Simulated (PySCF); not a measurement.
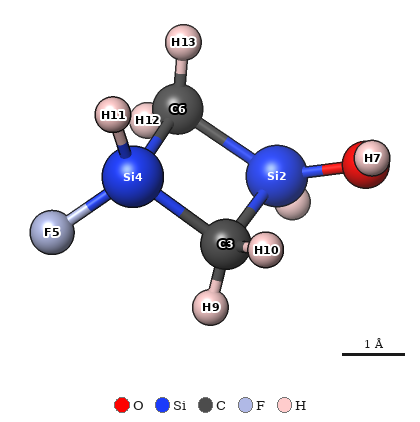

Figure 1. The input geometry (ball-and-stick view, seen at a tilt; atoms are numbered from 1 in the order of the input).

NMR shielding calculation, with input and output: C2H7FOSi2

- system: C2H7FOSi2
- method: GIAO PBE0/pcSseg-1 NMR shielding, non-relativistic, gas phase (PySCF 2.14.0)

The geometry comes from this level: GFN2-xTB, MD frame at 425 fs, 600 K. It belongs to a series of runs on one base structure; here: MD frame at 425 fs, 600 K. Figures and captions count atoms from 1; the log counts them from 0 in places.

Input file
```
{"job": {"kind": "nmr", "xc": "PBE0", "basis": "pcSseg-1", "pop": false}, "charge": 0, "multiplicity": 1}
O      0.483400    -1.648300    -0.787600
Si     0.189300    -0.236600    -0.114800
C     -1.660100    -0.222900    -0.077800
Si    -1.805100     0.151900     1.757500
F     -2.695400     1.501000     1.902600
C      0.139500     0.355200     1.731600
H      0.004000    -2.375100    -0.578100
H      0.965600     0.738700    -0.896100
H     -2.199100     0.486500    -0.708600
H     -2.017600    -1.207300    -0.370500
H     -1.933700    -0.639400     2.896500
H      0.465200     1.412300     1.702400
H      0.612000    -0.310300     2.518100
```

The first line tells a small driver script what to run in PySCF; the rest is the geometry in Å.

Hardware: 1 CPU thread, shared host.

Run as:
```bash
OMP_NUM_THREADS=1 python <driver script> task.json out
```

Log
```
coarse grid: 11936 points
cycle   1  E = -833.7704514220  dE =  7.402e-01  |g| = 9.531e-01  |ddm| = 3.338e+00
cycle   2  E = -833.6221926089  dE =  1.483e-01  |g| = 1.327e+00  |ddm| = 1.791e+00
cycle   3  E = -833.9370900962  dE = -3.149e-01  |g| = 1.057e-01  |ddm| = 1.156e+00
cycle   4  E = -833.9389766281  dE = -1.887e-03  |g| = 4.544e-02  |ddm| = 1.213e-01
cycle   5  E = -833.9394860343  dE = -5.094e-04  |g| = 5.606e-03  |ddm| = 4.544e-02
cycle   6  E = -833.9394930038  dE = -6.969e-06  |g| = 1.585e-03  |ddm| = 6.733e-03
final grid: 106688 points
cycle   7  E = -833.9895627208  dE = -1.866e-05  |g| = 7.682e-03  |ddm| = 1.560e-02
cycle   8  E = -833.9895470947  dE =  1.563e-05  |g| = 1.149e-02  |ddm| = 1.583e-02
cycle   9  E = -833.9895759102  dE = -2.882e-05  |g| = 6.268e-04  |ddm| = 9.504e-03
cycle  10  E = -833.9895759646  dE = -5.438e-08  |g| = 2.284e-04  |ddm| = 6.023e-04
cycle  11  E = -833.9895759742  dE = -9.647e-09  |g| = 3.703e-05  |ddm| = 2.057e-04
cycle  12  E = -833.9895759744  dE = -2.128e-10  |g| = 1.406e-05  |ddm| = 3.868e-05
```

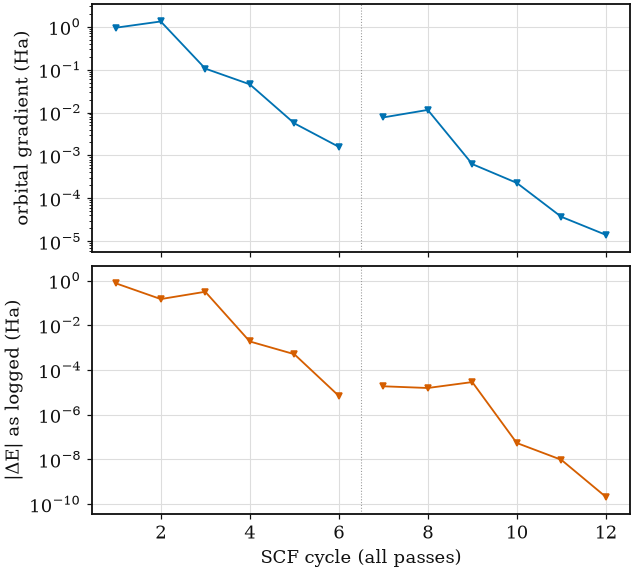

Figure 2. Convergence of the self-consistent field: orbital gradient and size of the energy change against the SCF cycle. The dotted line marks the change from a coarse to the final integration grid. The first 6 cycles use a coarse grid, the final grid takes over at cycle 7, and the field converges after 12 cycles in all.

```
converged SCF energy = -833.9895759744

GIAO shielding tensors (ppm)
atom      isotropic    diamagn.    paramagn.     s11        s22        s33       span
  0 O      292.181     387.955     -95.774    261.995    294.774    319.775     57.779
  1 Si     356.224     880.455    -524.231    295.929    326.488    446.255    150.326
  2 C      167.280     262.761     -95.481    133.287    178.435    190.118     56.831
  3 Si     328.531     878.798    -550.267    266.159    279.563    439.872    173.713
  4 F      367.216     465.565     -98.350    336.067    361.961    403.618     67.550
  5 C      153.157     264.936    -111.779    121.689    166.824    170.958     49.269
  6 H       32.728      35.918      -3.189     24.857     28.498     44.831     19.974
  7 H       26.074      30.100      -4.026     22.071     24.932     31.218      9.146
  8 H       29.947      31.778      -1.832     25.964     28.018     35.858      9.894
  9 H       31.367      32.724      -1.357     26.919     30.360     36.823      9.903
 10 H       25.857      29.644      -3.786     21.968     24.938     30.666      8.698
 11 H       29.889      32.131      -2.242     26.786     28.082     34.800      8.014
 12 H       29.471      30.530      -1.058     26.029     27.320     35.065      9.036
```

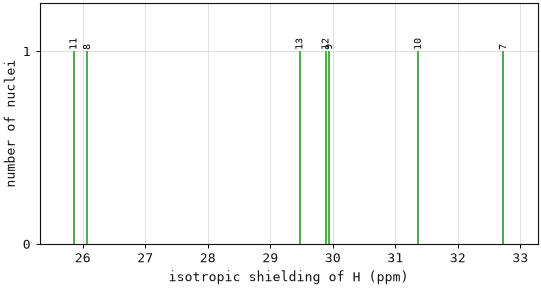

Figure 3. Isotropic shieldings of the hydrogen nuclei in this fixed geometry, labelled by atom number; shielding grows to the right, so chemical shift grows to the left. The least shielded is H11 (25.9 ppm), the most shielded H7 (32.7 ppm).

Results in brief

| quantity | value |
| --- | --- |
| outcome | converged |
| total energy | −833.989576 hartree |
| HOMO | −7.66 eV |
| LUMO | 0.12 eV |
| dipole moment | 2.27 D |
| isotropic shielding, O | 292.2 ppm |
| isotropic shielding, Si | 328.5 to 356.2 ppm |
| isotropic shielding, C | 153.2 to 167.3 ppm |
| isotropic shielding, F | 367.2 ppm |
| isotropic shielding, H | 25.9 to 32.7 ppm |
| wall time | 33 s |
| peak memory | 0.75 GiB |

Hardware: one thread of AMD EPYC. The machine was shared with other jobs.
